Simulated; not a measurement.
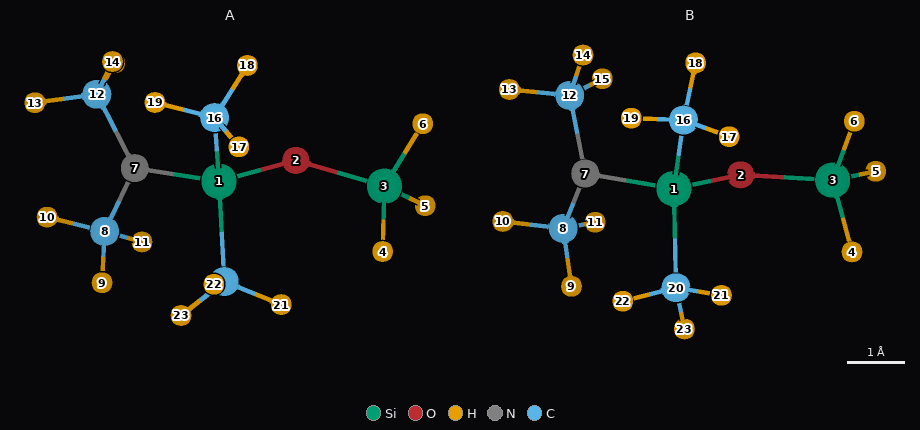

Two geometries of C4H15NOSi2, drawn at one scale. One is the start of a relaxation, the other its converged end. The picture is a ball-and-stick view, seen at a tilt.

These are results of RKS PBE0/STO-3G, not measurements. Set-up: no spin polarisation; force threshold 0.02 eV/Å; at most 40 steps.

> Which one is relaxed?

Structure B is the relaxed one. The run prepares the start of a later molecular dynamics calculation, from a guessed geometry. After 24 accepted moves (26 points after the start) the energy has fallen by 14.1 kcal/mol. Largest force component: 3 eV/Å at the start, 0.014 eV/Å at the end. The line search rejected the trial steps at points 9, 17 of the run, counted from 0. The largest move after the best rigid fit is that of H21, 1.18 Å. Largest moves by element: H 1.18 Å, O 0.41 Å, N 0.40 Å, Si 0.27 Å, C 0.25 Å. Among the contacts that change: Si1–N7 1.820 → 1.765 Å, C16–H17 1.110 → 1.094 Å, Si3–H5 1.460 → 1.444 Å, N7–C12 1.470 → 1.485 Å. Among the angles between lasting bonds that change: C8–N7–C12 120.0° → 109.9°, Si1–O2–Si3 125.0° → 119.2°, N7–C8–H11 109.5° → 114.0°. Among other motions, groups turn about Si1–C20 by about 65°, O2–Si3 by about 35°, Si1–C16 by about 20°. The run took 4.3 min on 1 thread of Intel(R) Xeon(R) Platinum 8259CL CPU @ 2.50GHz (Skylake/Cascade Lake) (shared host), peak memory 0.21 GiB.

Limits of the set-up: STO-3G is a minimal basis, so the numbers are rough.
